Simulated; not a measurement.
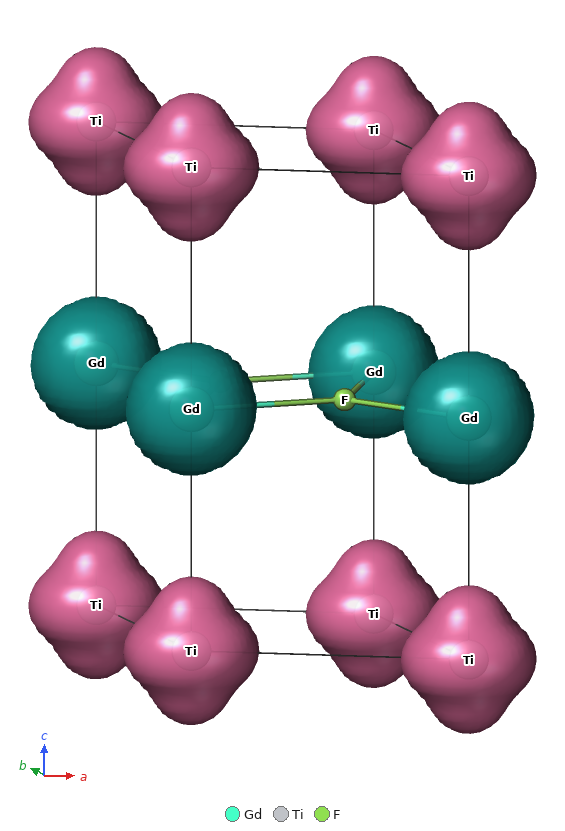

GdTiF$_{2}$. Isosurfaces of the magnetisation density (up minus down) at +0.15 (teal) and −0.15 e/Å³ (pink), seen slightly off an axis. Sticks mark near contacts.

Space group P6/mmm; a structure generated by program, which may or may not match a known phase; the program warned that a starting moment wasn't kept; spin-polarised.

Computed with an electronic-structure code, DFT PBE, scalar-relativistic, plane waves, PAW.

Core electrons are frozen (PAW), and the valence fields are smoothed inside the atomic spheres.

Q: Describe the spin distribution.

A: The largest spin moments sit on Gd: +6.7 μB; Ti: −2.2 μB in one cell of 4 atoms: ferrimagnetic (opposed moments on unlike sites) in this solution. The cell of the calculation (4 atoms) carries 4.1 μB of net spin moment.

Timing: the PBE cell relaxation behind this (4 atoms in its input) took 7.3 min (wall time) on one thread of Intel Xeon at 2.5 GHz (Skylake/Cascade Lake), with a peak memory of 0.94 GiB. The host was shared, and the program was a development build.
